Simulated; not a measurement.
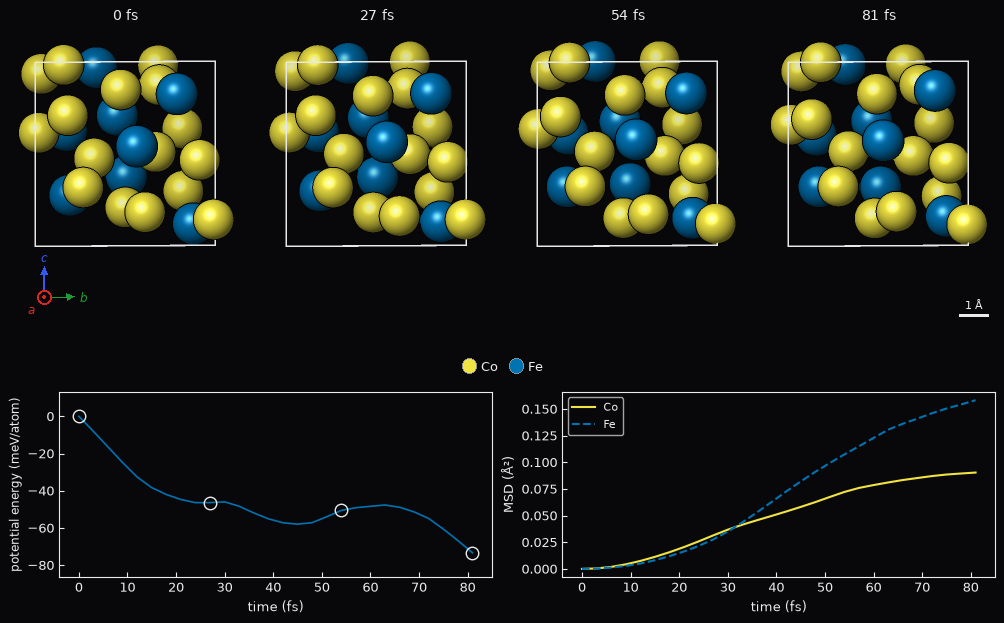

Molecular dynamics of an amorphous cell of composition FeCo₂ (24 atoms in the cell), 81 fs long. It starts from the last geometry of an earlier run, with fresh velocities. Frames and the history of the run. The picture is a spheres-only view of the simulation cell, seen along the a axis.

These are results of DFT PBE, scalar-relativistic, plane waves, PAW, not measurements. Set-up: plane-wave cutoff 420 eV; k-point mesh 1 × 1 × 1; Fermi-Dirac smearing 0.0888 eV; set temperature 1030 K; time step 3 fs.

What do the frames and curves show?

Answer. The mean temperature in the second half is 923 K (standard deviation 153 K). The potential energy in the second half lies on average 55.6 meV per atom below the first frame. The first frame is far from relaxed (forces up to 5.0 eV/Å), so much of the motion is the structure settling. The mean pressure there is −0.5 GPa. Root-mean-square distances from the starting positions over the second half, with the common drift of all atoms taken out: Fe 0.35 Å, Co 0.28 Å. The run lasts only 81 fs, too short to tell vibration from diffusion.

Limits of the set-up: the k-point mesh may be coarse for a cell with partly filled bands; the periodic images lie only 6.3 Å apart, so the values are limited by the cell's size.

Timing: the PBE dynamics run behind this (24 atoms in its input) took 6.9 min of wall time on 2 threads of AMD EPYC (Zen 3), with a peak memory of 0.71 GiB. Command: `dft run input.yaml --threads 2 --pin off --max-ram 5120MiB --backend cpu --events-out ev --progress --plain --runs-dir out`. The host was shared, and the program was a development build.
